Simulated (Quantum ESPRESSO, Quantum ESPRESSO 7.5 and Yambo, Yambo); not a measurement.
## How the form of the self-energy moves the gap of Ti2CO2 (MXene monolayer)

Aim: compare treatments of exchange, screening and correlation for the gap of Ti2CO2 (MXene monolayer).

Main program and level: Quantum ESPRESSO 7.5 and Yambo 5.3.0; PBE and many-body steps on it, plane waves.

### Step 1. The starting structure

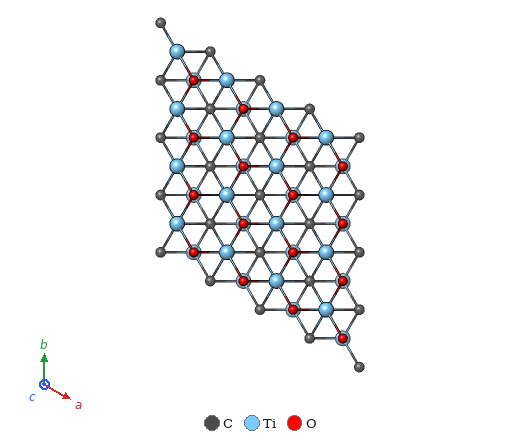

The starting structure, seen from above (carbon dark grey, titanium blue, oxygen red). 4×4×1 cells are drawn. Some periodic images of atoms are drawn too.

The cell holds 5 atoms: 1 C, 2 Ti and 2 O. Its edges and angles: a = 3.029 Å, b = 3.029 Å, c = 18.000 Å, α = 90.0°, β = 90.0°, γ = 120.0°. Vacuum lies along c.

The structure was relaxed with PBE. The runs that relaxed it are not among those shown.

### Step 2. Empty states on the mesh, 9×9×1 mesh, 210 bands

This step: Quantum ESPRESSO 7.5; DFT, PBE, plane waves, norm-conserving pseudopotentials.

The sums over transitions need many empty states on a uniform mesh; this step solves for them.

File pw.in:

```
&control
  calculation = 'nscf'
  prefix = 'x'
  outdir = 'o'
  pseudo_dir = 'pseudo'
/
&system
  ibrav = 0
  nat = 5
  ntyp = 3
  ecutwfc = 76.0
  nbnd = 210
  force_symmorphic = .true.
/
&electrons
  conv_thr = 1e-9
  electron_maxstep = 80
  diago_full_acc = .true.
  diago_thr_init = 5e-6
/
ATOMIC_SPECIES
  C 12.011 C.upf
  Ti 47.867 Ti.upf
  O 15.999 O.upf
CELL_PARAMETERS angstrom
  3.0291319130 -0.0000000002 0.0000000000
  -1.5145659563 2.6233051882 0.0000000000
  0.0000000000 0.0000000000 18.0000000000
ATOMIC_POSITIONS crystal
  C 0.0000000000 0.0000000000 0.5000000000
  Ti 0.3333333333 0.6666666667 0.5725987527
  Ti 0.6666666667 0.3333333333 0.4274012473
  O 0.6666666667 0.3333333333 0.6228029936
  O 0.3333333333 0.6666666667 0.3771970064
K_POINTS automatic
  9 9 1 0 0 0
```

Started as:

```
> OMP_NUM_THREADS=1 mpirun -n 8 pw.x -nk 4 -in pw.in > pw.out
```

Output:

```text
Program PWSCF v.7.5 starts

     This program is part of the open-source Quantum ESPRESSO suite
     for quantum simulation of materials; please cite
         "P. Giannozzi et al., J. Phys.:Condens. Matter 21 395502 (2009);
         "P. Giannozzi et al., J. Phys.:Condens. Matter 29 465901 (2017);
         "P. Giannozzi et al., J. Chem. Phys. 152 154105 (2020);
     in publications or presentations arising from this work. More details at

     Atomic positions and unit cell read from directory:
     o/x.save/

     Message from routine setup:
[...]
k = 0.0000 0.2566 0.0000 ( 10770 PWs)   bands (ev):

[...]
29.1540  29.8935  30.0464  30.2684  30.2743  31.5084  32.0281  32.3063
     [... 15 further rows ...]
    68.3278  68.4010  68.6531  68.6531  68.8728  69.2332  69.7139  69.8569
    70.0349  70.2970

          k = 0.0000 0.3849 0.0000 ( 10776 PWs)   bands (ev):

     [... further k-points ...]

     highest occupied, lowest unoccupied level (ev):     0.7887    1.1487

     XML data file, pseudopotentials, collected wavefunctions

=------------------------------------------------------------------------------=
   JOB DONE.
=------------------------------------------------------------------------------=
```

The job ended after 23 s (8 MPI ranks of Intel Xeon at 2.60GHz (Ice Lake), shared host; peak memory 1.3 GiB).

Numbers from this step:

```
gap                                                           : 0.3600 eV
k of the valence top                                          : 0, 0, 0
k of the conduction bottom                                    : 0, 0.4444, 0
least direct gap                                              : 0.6499 eV
k points computed                                             : 12
lowest point of the top converged band, above the valence top : 64.9001 eV
```

On this mesh the gap is 0.360 eV.

The density comes from a self-consistent run that is not shown.

### Step 3. Conversion and set-up

This step: Yambo 5.3.0; conversion and set-up on PBE, plane waves, norm-conserving pseudopotentials.

The states are converted to the many-body program's format and the q mesh is built.

Started as:

```
> (cd o/x.save; p2y > p2y.log; mv SAVE ../..); yambo > setup.log
```

Output:

```text
 Yambo, version 5.3.0

 [02] CORE Variables Setup
 =========================

  [02.01] Unit cells
  ==================

  Cell kind             :  HCP
  Atoms in the cell     :  C  Ti  O
  number of C  atoms    :  1
  number of Ti atoms    :  2
  number of O  atoms    :  2

  List of atomic masses
  Mass of C     :  12.01100
  Mass of Ti    :  47.86700
  Mass of O     :  15.99900

  List of atomic coordinates    : [cc]
  C1       :   0.00000   0.00000  17.00754  order 1
  Ti1       : -0.34248E-10   3.3049       19.477      order 2
[...]
K/Q-points units:
 rlu = crystal or reduced units; cc = cartesian coordinates; iku = interal k-units

 Q [ 1]         [rlu]:  0.000000  0.000000  0.000000
 Q [ 2]         [rlu]: -0.30039E-17  0.11111       0.0000
 Q [ 3]         [rlu]: -0.60078E-17  0.22222       0.0000
[...]
Q [ 8]         [rlu]:  0.111111  0.333333  0.000000
 Q [ 9]         [rlu]:  0.111111  0.444444  0.000000
 Q [10]         [rlu]:  0.222222  0.222222  0.000000
 Q [11]         [rlu]:  0.222222  0.333333  0.000000
 Q [12]         [rlu]:  0.333333  0.333333  0.000000

  [03.01] X indexes
  =================

   [03.01.01] Sigma indexes
   ========================

 [06] Game Over & Game summary
```

### Step 4. G0W0, Godby-Needs plasmon pole

Now the one-shot GW correction: screening in the RPA, then the self-energy of the levels asked for.

This step: G0W0 on PBE, plane waves, norm-conserving pseudopotentials.

File gw2.in:

```
HF_and_locXC
gw0
dyson
ppa
em1d
rim_cut
rim_w
RandQpts= 3000000
RandGvec= 100 RL
CUTGeo= "slab z"
RandGvecW= 9 RL
EXXRLvcs= 76 Ry
VXCRLvcs= 304 Ry
Chimod= "HARTREE"
% BndsRnXp
 1 | 108 |
%
NGsBlkXp= 8 Ry
% LongDrXp
 1 | 1 | 0 |
%
% GbndRnge
 1 | 108 |
%
DysSolver= "n"
ExtendOut
PPAPntXp= 27.21138 eV
% QPkrange
 1 | 1 | 19 | 22 |
 5 | 5 | 19 | 22 |
%
```

Started as:

```
> OMP_NUM_THREADS=1 mpirun -n 8 yambo -F gw2.in -J gw2 -C gw2 > gw2.log
```

Output:

```text
 Yambo, version 5.3.0

 [02] CORE Variables Setup
 =========================

  [... cell, symmetries and grids as in the set-up ...]

  [02.05] Energies & Occupations
  ==============================

  [X] === General ===
  [X] Electronic Temperature                        :  0.000000  0.000000 [eV K]
  [X] Bosonic    Temperature                        :  0.000000  0.000000 [eV K]
  [X] Finite Temperature mode                       : no
  [X] El. density                                   :  0.27965E+24 [cm-3]
  [X] Fermi Level                                   :  0.788688 [eV]

  [X] === Gaps and Widths ===
  [X] Conduction Band Min                           :  0.359985 [eV]
  [X] Valence Band Max                              :  0.000000 [eV]
  [X] Filled Bands                                  :  20
  [X] Empty Bands                                   :   21  210
  [X] Direct Gap                                    :  0.649931 [eV]
  [X] Direct Gap localized at k                     :  1
  [X] Indirect Gap                                  :  0.359985 [eV]
  [X] Indirect Gap between kpts                     :   1   5
  [X] Last valence band width                       :  2.814646 [eV]
  [X] 1st conduction band width                     :  0.789666 [eV]

 [03] Transferred momenta grid and indexing
 ==========================================

 IBZ Q-points                                      :  12
 BZ  Q-points                                      :   81

 K/Q-points units:
 rlu = crystal or reduced units; cc = cartesian coordinates; iku = interal k-units

 Q [ 1]         [rlu]:  0.000000  0.000000  0.000000
 Q [ 2]         [rlu]: -0.30039E-17  0.11111       0.0000
 Q [ 3]         [rlu]: -0.60078E-17  0.22222       0.0000
 Q [ 4]         [rlu]: -0.90117E-17  0.33333       0.0000
 Q [ 5]         [rlu]: -0.12016E-16  0.44444       0.0000
 Q [ 6]         [rlu]:  0.111111  0.111111  0.000000
 Q [ 7]         [rlu]:  0.111111  0.222222  0.000000
 Q [ 8]         [rlu]:  0.111111  0.333333  0.000000
 Q [ 9]         [rlu]:  0.111111  0.444444  0.000000
 Q [10]         [rlu]:  0.222222  0.222222  0.000000
 Q [11]         [rlu]:  0.222222  0.333333  0.000000
 Q [12]         [rlu]:  0.333333  0.333333  0.000000

 [04] Coloumb potential Random Integration (RIM)
 ===============================================

 Performing RIM of v_slab

  [04.01] RIM initialization
  ==========================

  * Diagonal components only detected *

  8 x (sBL volume)        :  0.025381 [a.u.]
  sBZ random points       :  3000000
  Points outside the sBZ  :  24000829
  RL volume               :  0.256982 [a.u.]
  Integrated volume       :  0.256974 [a.u.]

  [04.02] RIM integrals
  =====================

  Gamma point sphere radius             :  0.033067 [a.u.]
  Points outside the sphere             :  2398884
  [Int_sBZ(q=0) 1/q^2]*(Vol_sBZ)^(-1/3) =:  7.501542
                                 should be <:  7.795600

  Summary of Coulomb integrals for non-metallic bands |Q|[au] RIM/Bare

  Q [1] 0.100000E-4 0.962279 * Q [2] 0.140828 1.003926
  Q [6] 0.243922 1.026489 * Q [3] 0.281656 1.024712
  Q [7] 0.372596 1.018044 * Q [4] 0.422485 1.014796
  Q [10] 0.487843 1.011456 * Q [8] 0.507763 1.010639
  Q [5] 0.563313 1.008724 * Q [11] 0.613856 1.007362
  Q [9] 0.645356 1.006671 * Q [12] 0.731765 1.005179
  Non-periodic chartesian directions : none
  Optical renormalization            :  34.01507 [au]
  Polarizability dimension           : length

 [05] Coloumb potential CutOffslab
 =================================

 Cut directionsZ
 Slab Cutoff:Z
 Symmetry test passed : yes

 [06] Dipoles
 ============

  [06.01] Setup: observables and procedures
  =========================================

  [WARNING] [x,Vnl] slows the Dipoles computation. To neglect it rename the ns.kb_pp file

 [07] Dynamic Dielectric Matrix (PPA)
 ====================================

 [SLK-Inversion]  Pools        :  2
 [SLK-Inversion]  BLACS grid   :  2  2

[...]
BZ energy Double Grid                            : no
  BZ energy DbGd points                            : 0
  BZ Q point size factor                           : -1.000000
  X Optical Averaged directions                    : none

 [08] Local Exchange-Correlation + Non-Local Fock
 ================================================

 [VXC] Plane waves :   86337
 [EXS] Plane waves :  10745

 QP @ state[ 1 ] K range:  1  1
 QP @ state[ 1 ] b range:  19  22
 QP @ state[ 2 ] K range:   5   5
 QP @ state[ 2 ] b range:  19  22

 [xc] Functional : Perdew, Burke & Ernzerhof(X)+Perdew, Burke & Ernzerhof(C)
 [xc] LIBXC used to calculate xc functional
  PP Number of Atomic Species                      :  3
  NLCC RL compoments                               :   86337
  PP Number of Atomic Species                      :  3
  NLCC RL compoments                               :   86337

 [xc] E_xc :  -23.30787 [Ha]
      E_xc :  -46.61575 [Ry]

  Local XC kind (lXC) : Perdew, Burke & Ernzerhof(X)+Perdew, Burke & Ernzerhof(C)
  Non-Local XC kind (nlXC) : Hartree-Fock

  Corrections @ K [1] :  [eV]
 <19|nlXC|19> = -18.33293 -0.18134E-17 <19|lXC|19> = -17.47695  0.000000
 <20|nlXC|20> = -18.33293  0.68642E-17 <20|lXC|20> = -17.47695  0.000000
 <21|nlXC|21> = -12.84334  0.26556E-17 <21|lXC|21> = -19.73059  0.000000
 <22|nlXC|22> = -12.84335 -0.27209E-17 <22|lXC|22> = -19.73059 -0.75527E-15

  Corrections @ K [5] :  [eV]
 <19|nlXC|19> = -19.71476  0.57288E-17 <19|lXC|19> = -16.93798 -0.47204E-16
 <20|nlXC|20> = -18.40304  0.15666E-16 <20|lXC|20> = -16.60656 -0.43332E-16
 <21|nlXC|21> = -13.15493  0.44596E-18 <21|lXC|21> = -18.77189  0.000000
 <22|nlXC|22> = -12.24535  0.56936E-18 <22|lXC|22> = -20.26081  0.000000

 [09] Dyson equation: Newton solver
 ==================================

  [09.01] RIM-W interpolation
  ===========================

  [WARNING] RIM-W works only for 2D semiconductors with slab cutoff
  Found compatible q grid: 2D
  q_min[ 1 ]:  0.11111      0.31452E-11   0.0000     [rlu]
   0.111111  0.055556  0.000000 [iku]
  q_min[ 2 ]:  0.26210E-11  0.11111       0.0000     [rlu]
   0.11092E-10  0.11111       0.0000     [iku]
  G-vectors :   9
  G-vectors loaded:   63
  Number of interpolated frequencies:  2

  Evaluating coefficients q = 0
  Evaluating coefficients q = 0

  [09.02] RIM-W integrals
  =======================

  8 x (sBL volume)        :  0.025381 [a.u.]
  sBZ random points       :  3000000
  Points outside the sBZ  :  24000829
  RL volume               :  0.256982 [a.u.]
  Integrated volume       :  0.256974 [a.u.]

  [09.03] RIM integrals
  =====================

  Comparison between head Wc = W - v averages: < Wc > [au] RIM-W/RIM

   < -Wc [Q = 1] > 0.372476E-1 0.112318E-3 * < -Wc [Q = 2] > 0.004755 0.004617
   < -Wc [Q = 3] > 0.901262E-3 0.884568E-3 * < -Wc [Q = 4] > 0.321095E-3 0.318129E-3
   < -Wc [Q = 5] > 0.151886E-3 0.151087E-3 * < -Wc [Q = 6] > 0.001295 0.001265
   < -Wc [Q = 7] > 0.443738E-3 0.438891E-3 * < -Wc [Q = 8] > 0.199591E-3 0.198421E-3
   < -Wc [Q = 9] > 0.105573E-3 0.105180E-3 * < -Wc [Q = 10] > 0.221732E-3 0.220375E-3
   < -Wc [Q = 11] > 0.120785E-3 0.120318E-3 * < -Wc [Q = 12] > 0.744763E-4 0.742576E-4

  Comparison between head Wc = W - v averages: < Wc > [au] RIM-W/RIM

   < -Wc [G = 1,G`=0] > 0.372476E-1 0.112318E-3 * < -Wc [G = 2,G`=0] >-0.001766 0.000000
   < -Wc [G = 3,G`=0] >-0.001766 0.000000 * < -Wc [G = 4,G`=0] > 0.214543E-4  0.00000
   < -Wc [G = 5,G`=0] > 0.214589E-4  0.00000 * < -Wc [G = 6,G`=0] > 0.114869E-3  0.00000
   < -Wc [G = 7,G`=0] > 0.114865E-3  0.00000 * < -Wc [G = 8,G`=0] >-0.229472E-4  0.00000
   < -Wc [G = 9,G`=0] >-0.229478E-4  0.00000

 [10] G0W0 (W PPA)
 =================

 [  GW  ] Bands range     :    1  108
 [GW/PPA] G damping       :  0.100000 [eV]

 QP @ state[ 1 ] K range:  1  1
 QP @ state[ 1 ] b range:  19  22
 QP @ state[ 2 ] K range:   5   5
 QP @ state[ 2 ] b range:  19  22

  Sc/G bands                                       :    1  108
  Sc/G damping                                     :  0.100000 ev
  Sc bands terminator                              : no
  Sx RL components                                 :  10745

  QP @ state[ 1 ] K range                          :  1  1
  QP @ state[ 1 ] b range                          :  19  22
  QP @ state[ 2 ] K range                          :   5   5
  QP @ state[ 2 ] b range                          :  19  22
  GF energies kind                                 : Perdew, Burke & Ernzerhof(X)+Perdew, Burke & Ernzerhof(C)
  GF WF`s kind                                     : Perdew, Burke & Ernzerhof(X)+Perdew, Burke & Ernzerhof(C)
  Xs energies kind                                 : Perdew, Burke & Ernzerhof(X)+Perdew, Burke & Ernzerhof(C)
  Xs WF`s kind                                     : Perdew, Burke & Ernzerhof(X)+Perdew, Burke & Ernzerhof(C)

 [14] Game Over & Game summary
```

This step gave:

```
G0W0 gap on the points computed              : 1.110 eV
starting gap on the mesh                     : 0.3600 eV
k of the valence top                         : 0, 0, 0
k of the conduction bottom                   : 0, 0.4444, 0
least direct G0W0 gap on the computed points : 1.592 eV
Z at the valence top                         : 0.7093
Z at the conduction bottom                   : 0.6987
```

The gap on the mesh goes from 0.36 eV to 1.11 eV, a correction of +0.75 eV.

(Part 1 of 2 ends here.)

[Paths, hosts, dates, memory and timing lines, banners, echoed tables and standing remarks are left out of the program output.]

[Logs are printed without paths, hosts, clocks, repeated set-up lines and the standing remarks that a program may print on its own settings, such as how far it seeks lower states.]

[Runs of the session that timed out or met a known fault of the program may be left out.]

[Hosts, paths, dates, database ids (printed as entryN), source tags and the programs' standing remarks are cut or masked in the printed files.]
